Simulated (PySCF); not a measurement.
**AsH3 (SMILES [H][As]([H])[H]) at B3LYP/SBKJC (core potential)**

Aim: the vertical singlet–triplet gap of AsH3 at B3LYP/SBKJC (core potential), from 2 runs. The job is set up through a Python script.

The calculation is run with PySCF 2.14.0.

4 further runs of the same task are left out: 4 set aside as unsound or not needed.

**1. The molecule**

The species is AsH3 (4 atoms), meant as a singlet with charge 0. As SMILES, `[H][As]([H])[H]`. Geometry: a GFN2-xTB relaxation, a rough one for these elements and not checked as a minimum.

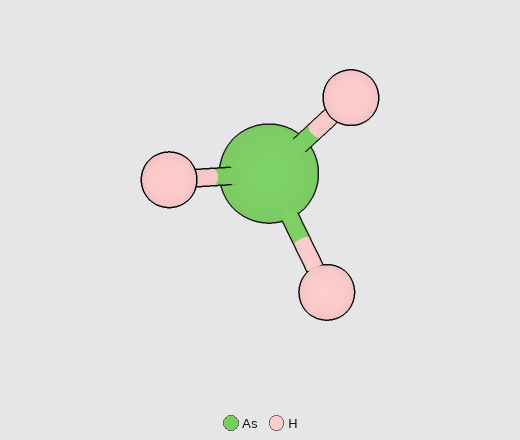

The structure, seen from a chosen angle (arsenic green, hydrogen pink).

**2. The energy at B3LYP/SBKJC (core potential)**

The input, run.py:

```python
from pyscf import gto, dft

mol = gto.Mole()
mol.atom = '''
As  -0.004370   0.005540   0.655970
H    1.216520  -0.029700  -0.207950
H   -0.582780   1.061080  -0.232340
H   -0.629370  -1.036930  -0.215680
'''
mol.basis = 'sbkjc'
mol.max_memory = 1860
mol.charge = 0
mol.ecp = {'As': 'sbkjc'}
mol.verbose = 3
mol.build()

mf = dft.RKS(mol, xc='b3lyp')
mf.conv_tol = 1e-10
mf.grids.level = 5
mf.kernel()
if not mf.converged:
    mf = mf.newton().run(mf.mo_coeff, mf.mo_occ)

e_tot = mf.e_tot
print(f'total energy: {e_tot:.8f} hartree')
```

Run with:

```console
$ OMP_NUM_THREADS=1 python run.py
```

Log:

```text
converged SCF energy = -7.97336214677431
total energy: -7.97336215 hartree
```

Run time: 1.5 s. Hardware: 1 thread of Intel Xeon Platinum 8375C at 2.90GHz (Ice Lake), shared host; peak memory 0.16 GiB.

**3. The triplet at the same level**

The input, input.py:

```python
from pyscf import gto, dft

mol = gto.Mole()
mol.atom = '''
As    -0.008258     0.010469     1.239604
H      2.298890    -0.056125    -0.392969
H     -1.101295     2.005151    -0.439059
H     -1.189337    -1.959514    -0.407576
'''
mol.unit = 'bohr'
mol.charge = 0
mol.max_memory = 1860
mol.basis = 'sbkjc'
mol.verbose = 3
mol.spin = 2
mol.ecp = {'As': 'sbkjc'}
mol.build()

ks = dft.UKS(mol)
ks.xc = 'b3lyp'
ks.grids.level = 5
ks.conv_tol = 1e-10
ks.kernel()
if not ks.converged:
    ks = ks.newton().run(ks.mo_coeff, ks.mo_occ)

e_final = ks.e_tot
print('Final energy', e_final)
```

Run with:

```console
$ OMP_NUM_THREADS=1 python input.py
```

Log:

```text
WARN: HOMO 0.0514469303369885 >= LUMO -0.223467657409364

WARN: HOMO -0.0806233323843089 >= LUMO -0.289422473087076

WARN: HOMO -0.0551588256421751 >= LUMO -0.228963214936761

WARN: HOMO -0.0539011877260385 >= LUMO -0.224331885674125

WARN: HOMO -0.053869670943808 >= LUMO -0.222586804951443

WARN: HOMO -0.0542176149444575 >= LUMO -0.222660760142409

WARN: HOMO -0.0542140977984635 >= LUMO -0.222636818795034

WARN: HOMO -0.054218275662562 >= LUMO -0.222627558481498

WARN: HOMO -0.0542295253938769 >= LUMO -0.222625787176149

WARN: HOMO -0.0542300779434581 >= LUMO -0.222630406702262

WARN: HOMO -0.0542805453903261 >= LUMO -0.22268496187825

WARN: HOMO -0.0544418960691992 >= LUMO -0.222595638635362

WARN: HOMO -0.0544358616710083 >= LUMO -0.222594917986693

WARN: HOMO -0.054277722515228 >= LUMO -0.222637261579217

WARN: HOMO -0.0547973813102047 >= LUMO -0.222546973884345

WARN: HOMO -0.0548347432193648 >= LUMO -0.222542628907134

WARN: HOMO -0.0547620376411733 >= LUMO -0.222554616892226

WARN: HOMO -0.0546989586922073 >= LUMO -0.222570788736573

WARN: HOMO -0.0542186023786464 >= LUMO -0.222669139364897

WARN: HOMO -0.0542278736512114 >= LUMO -0.222660109775487

WARN: HOMO -0.054137532556134 >= LUMO -0.222682418851945

WARN: HOMO -0.0541567787479249 >= LUMO -0.222676831702384

WARN: HOMO -0.0541540053076461 >= LUMO -0.222677530336221

WARN: HOMO -0.0541532261376474 >= LUMO -0.222677561605937

WARN: HOMO -0.0541531987169357 >= LUMO -0.222677547047283

converged SCF energy = -7.73055211998482  <S^2> = 2.002876  2S+1 = 3.0019167
Final energy -7.730552119984818
```

It took 5.7 s on 1 thread of Intel Xeon Platinum 8375C at 2.90GHz (Ice Lake), shared host; peak memory 0.18 GiB.

**4. Outcome**

Level: B3LYP/SBKJC (core potential).

| quantity | value |
| --- | --- |
| singlet: total energy | -7.97336 Eh |
| singlet: dipole moment | 1.49 D |
| singlet: HOMO energy | -7.66 eV |
| singlet: LUMO energy | 0.85 eV |
| singlet: HOMO–LUMO gap | 8.51 eV |
| triplet: total energy | -7.73055 Eh |
| triplet: dipole moment | 0.45 D |
| triplet: HOMO energy (highest over α and β) | -1.47 eV |
| triplet: ⟨S²⟩ | 2.003 |
| vertical energy of the triplet above the singlet | 6.607 eV |

What this shows: At this shape the triplet lies 6.61 eV (637 kJ/mol) above the singlet.
